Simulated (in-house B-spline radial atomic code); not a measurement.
**Po⁵⁰⁺: excited configurations in jj coupling**

How much energy does it take to promote electrons of Po⁵⁰⁺ to other shells? Each configuration is solved by itself and compared with the reference.

The numbers are computed with in-house B-spline radial atomic code version 1 (Dirac-Hartree-Fock, average of configuration, Fermi nucleus, basis-set limit), except any that are marked as measured or tabulated.

### 1 What is computed

```
element       : polonium (Z = 84)
charge        : +50
electrons     : 34
configuration : 1s2 2s2 2p6 3s2 3p6 3d10 4s2 4p-2 4p+2
Hamiltonian   : Dirac-Coulomb
nucleus       : Fermi, rms radius 5.563 fm
```

In configurations, a minus sign after the shell means j = l − 1/2 and a plus sign j = l + 1/2; the count of electrons follows.

Settings of the run:

```ini
Z = 84
electrons = 34.0
configuration = 1s2 2s2 2p6 3s2 3p6 3d10 4s2 4p-2 4p+2
hamiltonian = dirac
method = hf
spin_polarised = False
nucleus = fermi
rms_radius = 5.5628
mass_number = 209
atomic_mass = 208.982430361
speed_of_light = 137.035999084
```

The reference is known from an earlier run: -20401.536489 hartree in all. Up to eight levels, counted from the top:

| orbital | occupation | energy (eV) | <r> (bohr) |
| --- | --- | --- | --- |
| 3s1/2 | 2 | -6746.35 | 0.1652 |
| 3p1/2 | 2 | -6446.14 | 0.1559 |
| 3p3/2 | 4 | -5861.22 | 0.1714 |
| 3d3/2 | 4 | -5386.87 | 0.1485 |
| 3d5/2 | 6 | -5263.23 | 0.1532 |
| 4s1/2 | 2 | -3198.49 | 0.3319 |
| 4p1/2 | 2 | -3063.82 | 0.3276 |
| 4p3/2 | 2 | -2874.79 | 0.3495 |

### 2 Run with 1s2 2s2 2p6 3s2 3p6 3d10 4s1 4p+4 7s1

Changes to the settings of step 1:

```diff
@@ -2,3 +2,3 @@
 electrons = 34.0
-configuration = 1s2 2s2 2p6 3s2 3p6 3d10 4s2 4p-2 4p+2
+configuration = 1s2 2s2 2p6 3s2 3p6 3d10 4s1 4p+4 7s1
 hamiltonian = dirac
```

Results of the run (chosen fields of its result record, rounded):

```text
{
  "status": "converged",
  "iterations": 11,
  "energy [hartree]": {"total": -20302.0373738, "kinetic": 24079.8898783, "nuclear": -47878.5649253, "coulomb": 3786.50480925, "exact_exchange": -289.867136112},
  "breit [hartree]": {"gaunt": 28.80892, "retardation": -2.983707, "frequency_dependence": -0.6520569},
  "qed [hartree]": {"self_energy": 23.0648, "uehling": -5.049752, "wichmann_kroll": 0.2400984},
  "total_with_corrections [hartree]": -20258.5755671,
  "orbitals [hartree, bohr; first row names the columns]": [
    ["name", "occ", "eps", "<r>"],
    ["1s1/2", 2.0, -3546.2002, 0.015538],
    ["2s1/2", 2.0, -727.40341, 0.064544],
    ["2p1/2", 2.0, -702.18505, 0.052905],
    ["2p3/2", 4.0, -611.68858, 0.061968],
    ["3s1/2", 2.0, -250.27562, 0.16518],
    ["3p1/2", 2.0, -239.09919, 0.15593],
    ["3p3/2", 4.0, -217.89634, 0.17087],
    ["3d3/2", 4.0, -200.39226, 0.14825],
    ["3d5/2", 6.0, -195.92367, 0.15289],
    ["4s1/2", 1.0, -118.99391, 0.33118],
    ["4p3/2", 4.0, -107.01809, 0.34814],
    ["7s1/2", 1.0, -32.555732, 1.1897]
  ],
  "sum_r [bohr^k]": {"-1": 570.0537, "1": 6.263377, "2": 2.807962},
  "energy_minus_base [hartree]": 99.4991151,
  "energy_minus_base_with_corrections [hartree]": 99.1890995
}
```

Wall time 0.54 s (1 thread, shared host).

energy_minus_base is the energy less that of the reference run.

### 3 1s2 2s2 2p6 3s2 3p6 3d10 4s2 4p-2 4p+1 8p+1

Changes to the settings of step 2:

```diff
@@ -2,3 +2,3 @@
 electrons = 34.0
-configuration = 1s2 2s2 2p6 3s2 3p6 3d10 4s1 4p+4 7s1
+configuration = 1s2 2s2 2p6 3s2 3p6 3d10 4s2 4p-2 4p+1 8p+1
 hamiltonian = dirac
```

Results of the run:

```text
{
  "status": "converged",
  "iterations": 11,
  "energy [hartree]": {"total": -20318.7532534, "kinetic": 24150.2296141, "nuclear": -47970.7684996, "coulomb": 3792.60172387, "exact_exchange": -290.816091733},
  "breit [hartree]": {"gaunt": 28.92716, "retardation": -2.973573, "frequency_dependence": -0.6168622},
  "qed [hartree]": {"self_energy": 23.1411, "uehling": -5.076649, "wichmann_kroll": 0.241371},
  "total_with_corrections [hartree]": -20275.0772924,
  "orbitals [hartree, bohr; first row names the columns]": [
    ["name", "occ", "eps", "<r>"],
    ["1s1/2", 2.0, -3545.6754, 0.015538],
    ["2s1/2", 2.0, -727.20886, 0.064542],
    ["2p1/2", 2.0, -702.13511, 0.052889],
    ["2p3/2", 4.0, -611.34959, 0.061988],
    ["3s1/2", 2.0, -250.17367, 0.16511],
    ["3p1/2", 2.0, -239.19068, 0.15572],
    ["3p3/2", 4.0, -217.59753, 0.17123],
    ["3d3/2", 4.0, -200.28439, 0.14832],
    ["3d5/2", 6.0, -195.71304, 0.15297],
    ["4s1/2", 2.0, -119.09022, 0.33075],
    ["4p1/2", 2.0, -114.31359, 0.32625],
    ["4p3/2", 1.0, -107.18159, 0.34894],
    ["8p3/2", 1.0, -23.006615, 1.656]
  ],
  "sum_r [bohr^k]": {"-1": 571.1518, "1": 6.670519, "2": 4.246515},
  "energy_minus_base [hartree]": 82.7832355,
  "energy_minus_base_with_corrections [hartree]": 82.6873742
}
```

It took 1.1 s on 1 thread, shared host.

### 4 Configuration 1s2 2s2 2p6 3s2 3p6 3d-3 3d+6 4s2 4p-1 4p+3 8p+1

Changes to the settings of step 3:

```diff
@@ -2,3 +2,3 @@
 electrons = 34.0
-configuration = 1s2 2s2 2p6 3s2 3p6 3d10 4s2 4p-2 4p+1 8p+1
+configuration = 1s2 2s2 2p6 3s2 3p6 3d-3 3d+6 4s2 4p-1 4p+3 8p+1
 hamiltonian = dirac
```

Results of the run:

```text
{
  "status": "converged",
  "iterations": 8,
  "energy [hartree]": {"total": -20219.663933, "kinetic": 24031.4336705, "nuclear": -47673.5266449, "coulomb": 3704.61859265, "exact_exchange": -282.189551277},
  "breit [hartree]": {"gaunt": 28.70795, "retardation": -2.967858, "frequency_dependence": -0.6411701},
  "qed [hartree]": {"self_energy": 23.17644, "uehling": -5.075902, "wichmann_kroll": 0.2413216},
  "total_with_corrections [hartree]": -20176.1895965,
  "orbitals [hartree, bohr; first row names the columns]": [
    ["name", "occ", "eps", "<r>"],
    ["1s1/2", 2.0, -3549.2624, 0.015539],
    ["2s1/2", 2.0, -730.71182, 0.064513],
    ["2p1/2", 2.0, -705.41987, 0.052862],
    ["2p3/2", 4.0, -614.98476, 0.061946],
    ["3s1/2", 2.0, -252.35249, 0.16453],
    ["3p1/2", 2.0, -241.04874, 0.15538],
    ["3p3/2", 4.0, -219.8386, 0.17043],
    ["3d3/2", 3.0, -202.74677, 0.14748],
    ["3d5/2", 6.0, -198.24471, 0.15207],
    ["4s1/2", 2.0, -120.10787, 0.32915],
    ["4p1/2", 1.0, -115.32882, 0.32418],
    ["4p3/2", 3.0, -108.06515, 0.34598],
    ["8p3/2", 1.0, -22.902178, 1.653]
  ],
  "sum_r [bohr^k]": {"-1": 567.6132, "1": 6.863383, "2": 4.345678},
  "energy_minus_base [hartree]": 181.872556,
  "energy_minus_base_with_corrections [hartree]": 181.57507
}
```

It took 0.97 s on 1 thread, shared host.

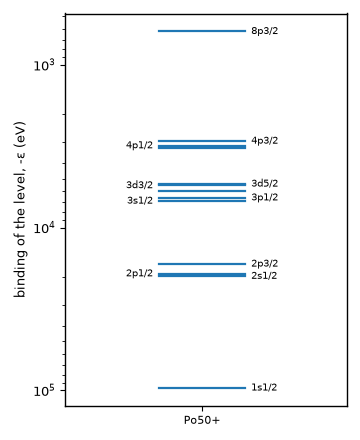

Orbital energies of this run on a logarithmic scale.

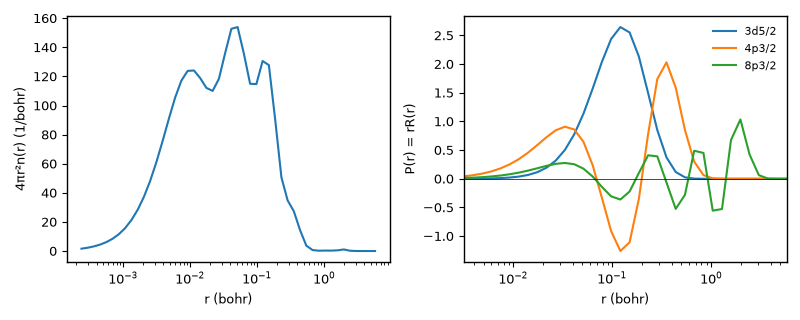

Radial density (left) and the radial functions of 3d5/2, 4p3/2, 8p3/2 (right).

Clear maxima of the radial density (full grid of the record): 0.011, 0.051, 0.12, 1.0, 2.0 bohr.

X-ray form factor of the spherical density:

| sinθ/λ (1/Å) | f (electrons) |
| --- | --- |
| 0 | 34.000 |
| 0.1 | 33.699 |
| 0.2 | 32.984 |
| 0.3 | 32.207 |
| 0.4 | 31.520 |
| 0.6 | 29.952 |
| 0.8 | 27.828 |
| 1 | 25.616 |
| 1.4 | 21.220 |
| 1.8 | 17.574 |
| 2.5 | 12.932 |
| 4 | 7.116 |
| 6 | 4.641 |

### 5 1s2 2s2 2p6 3s2 3p6 3d-3 3d+6 4s2 4p+4 7s1

Changes to the settings of step 4:

```diff
@@ -2,3 +2,3 @@
 electrons = 34.0
-configuration = 1s2 2s2 2p6 3s2 3p6 3d-3 3d+6 4s2 4p-1 4p+3 8p+1
+configuration = 1s2 2s2 2p6 3s2 3p6 3d-3 3d+6 4s2 4p+4 7s1
 hamiltonian = dirac
```

Results of the run:

```text
{
  "status": "converged",
  "iterations": 8,
  "energy [hartree]": {"total": -20221.7870885, "kinetic": 24018.1180541, "nuclear": -47665.9588092, "coulomb": 3710.7101929, "exact_exchange": -284.656526302},
  "breit [hartree]": {"gaunt": 28.65163, "retardation": -2.968485, "frequency_dependence": -0.6526268},
  "qed [hartree]": {"self_energy": 23.19345, "uehling": -5.0761, "wichmann_kroll": 0.2413013},
  "total_with_corrections [hartree]": -20178.3642582,
  "orbitals [hartree, bohr; first row names the columns]": [
    ["name", "occ", "eps", "<r>"],
    ["1s1/2", 2.0, -3549.3131, 0.015538],
    ["2s1/2", 2.0, -730.64175, 0.064509],
    ["2p1/2", 2.0, -705.25716, 0.052869],
    ["2p3/2", 4.0, -614.94517, 0.061937],
    ["3s1/2", 2.0, -252.25357, 0.16448],
    ["3p1/2", 2.0, -240.81976, 0.15541],
    ["3p3/2", 4.0, -219.77906, 0.17019],
    ["3d3/2", 3.0, -202.60816, 0.14746],
    ["3d5/2", 6.0, -198.15047, 0.15204],
    ["4s1/2", 2.0, -119.94198, 0.32915],
    ["4p3/2", 4.0, -107.84885, 0.34615],
    ["7s1/2", 1.0, -32.259156, 1.1878]
  ],
  "sum_r [bohr^k]": {"-1": 567.5231, "1": 6.419478, "2": 2.885152},
  "energy_minus_base [hartree]": 179.7494,
  "energy_minus_base_with_corrections [hartree]": 179.400408
}
```

It took 0.42 s on 1 thread, shared host.

### 6 Configuration 1s2 2s2 2p6 3s2 3p6 3d-4 3d+5 4s2 4p+4 4f-1

Changes to the settings of step 5:

```diff
@@ -2,3 +2,3 @@
 electrons = 34.0
-configuration = 1s2 2s2 2p6 3s2 3p6 3d-3 3d+6 4s2 4p+4 7s1
+configuration = 1s2 2s2 2p6 3s2 3p6 3d-4 3d+5 4s2 4p+4 4f-1
 hamiltonian = dirac
```

Results of the run:

```text
{
  "status": "converged",
  "iterations": 8,
  "energy [hartree]": {"total": -20283.6144183, "kinetic": 24085.247143, "nuclear": -47870.7309617, "coulomb": 3787.82637745, "exact_exchange": -285.95697706},
  "breit [hartree]": {"gaunt": 28.74247, "retardation": -2.97318, "frequency_dependence": -0.6489872},
  "qed [hartree]": {"self_energy": 23.16007, "uehling": -5.07177, "wichmann_kroll": 0.2411034},
  "total_with_corrections [hartree]": -20240.1311001,
  "orbitals [hartree, bohr; first row names the columns]": [
    ["name", "occ", "eps", "<r>"],
    ["1s1/2", 2.0, -3546.7756, 0.015538],
    ["2s1/2", 2.0, -728.06323, 0.064512],
    ["2p1/2", 2.0, -702.91265, 0.052893],
    ["2p3/2", 4.0, -612.22923, 0.061925],
    ["3s1/2", 2.0, -249.88075, 0.16464],
    ["3p1/2", 2.0, -238.86358, 0.15552],
    ["3p3/2", 4.0, -217.25845, 0.17045],
    ["3d3/2", 4.0, -200.35407, 0.14773],
    ["3d5/2", 5.0, -195.68681, 0.15227],
    ["4s1/2", 2.0, -118.23877, 0.33064],
    ["4p3/2", 4.0, -106.19842, 0.34803],
    ["4f5/2", 1.0, -89.681038, 0.30568]
  ],
  "sum_r [bohr^k]": {"-1": 569.9608, "1": 5.547031, "2": 1.425422},
  "energy_minus_base [hartree]": 117.922071,
  "energy_minus_base_with_corrections [hartree]": 117.633566
}
```

It took 0.43 s on 1 thread, shared host.

### 7 Configuration 1s2 2s2 2p6 3s2 3p6 3d10 4s2 4p+4

Changes to the settings of step 6:

```diff
@@ -2,3 +2,3 @@
 electrons = 34.0
-configuration = 1s2 2s2 2p6 3s2 3p6 3d-4 3d+5 4s2 4p+4 4f-1
+configuration = 1s2 2s2 2p6 3s2 3p6 3d10 4s2 4p+4
 hamiltonian = dirac
```

Results of the run:

```text
{
  "status": "converged",
  "iterations": 8,
  "energy [hartree]": {"total": -20387.52972, "kinetic": 24185.6271304, "nuclear": -48139.5740579, "coulomb": 3861.20101509, "exact_exchange": -294.783807644},
  "breit [hartree]": {"gaunt": 28.9167, "retardation": -2.996703, "frequency_dependence": -0.6500899},
  "qed [hartree]": {"self_energy": 23.15621, "uehling": -5.069504, "wichmann_kroll": 0.2409965},
  "total_with_corrections [hartree]": -20343.8984537,
  "orbitals [hartree, bohr; first row names the columns]": [
    ["name", "occ", "eps", "<r>"],
    ["1s1/2", 2.0, -3543.5078, 0.015538],
    ["2s1/2", 2.0, -725.02302, 0.064547],
    ["2p1/2", 2.0, -699.70978, 0.052915],
    ["2p3/2", 4.0, -609.25293, 0.061981],
    ["3s1/2", 2.0, -248.25611, 0.16514],
    ["3p1/2", 2.0, -236.97975, 0.15607],
    ["3p3/2", 4.0, -215.82075, 0.17107],
    ["3d3/2", 4.0, -198.23518, 0.14844],
    ["3d5/2", 6.0, -193.77998, 0.1531],
    ["4s1/2", 2.0, -117.6951, 0.33191],
    ["4p3/2", 4.0, -105.71351, 0.34948]
  ],
  "sum_r [bohr^k]": {"-1": 573.1613, "1": 5.414733, "2": 1.358208},
  "energy_minus_base [hartree]": 14.0067689,
  "energy_minus_base_with_corrections [hartree]": 13.8662129
}
```

It took 0.33 s on 1 thread, shared host.

### 8 All configurations in order

| net move | configuration | energy above the reference (eV) | with Breit, QED, recoil (eV) | largest <r> (bohr) |
| --- | --- | --- | --- | --- |
| 2×4p1/2 → 2×4p3/2 | 1s2 2s2 2p6 3s2 3p6 3d10 4s2 4p+4 | 381.14 | 377.32 | 0.349 |
| 4p3/2 → 8p3/2 | 1s2 2s2 2p6 3s2 3p6 3d10 4s2 4p-2 4p+1 8p+1 | 2252.65 | 2250.04 | 1.66 |
| 2×4p1/2, 4s → 2×4p3/2, 7s | 1s2 2s2 2p6 3s2 3p6 3d10 4s1 4p+4 7s1 | 2707.51 | 2699.07 | 1.19 |
| 3d5/2, 2×4p1/2 → 4f5/2, 2×4p3/2 | 1s2 2s2 2p6 3s2 3p6 3d-4 3d+5 4s2 4p+4 4f-1 | 3208.82 | 3200.97 | 0.348 |
| 3d3/2, 2×4p1/2 → 2×4p3/2, 7s | 1s2 2s2 2p6 3s2 3p6 3d-3 3d+6 4s2 4p+4 7s1 | 4891.23 | 4881.73 | 1.19 |
| 3d3/2, 4p1/2 → 4p3/2, 8p3/2 | 1s2 2s2 2p6 3s2 3p6 3d-3 3d+6 4s2 4p-1 4p+3 8p+1 | 4949.00 | 4940.91 | 1.65 |

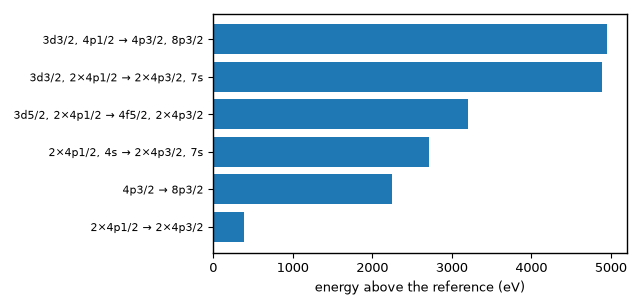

The configurations in order of energy, labelled by the net move of electrons.

What this shows: At the bottom stands 2×4p1/2 → 2×4p3/2 (381.14 eV), at the top 3d3/2, 4p1/2 → 4p3/2, 8p3/2 (4949.00 eV). Koopmans' estimate of the ionisation threshold is 2874.79 eV; 3 configurations exceed it by over 2 % and could autoionise. Two partly filled shells share a symmetry and can mix in the average, which may lower the energy, for: 4p3/2 → 8p3/2; 2×4p1/2, 4s → 2×4p3/2, 7s; 3d3/2, 4p1/2 → 4p3/2, 8p3/2. These are averages over configurations, without correlation, not spectroscopic levels.
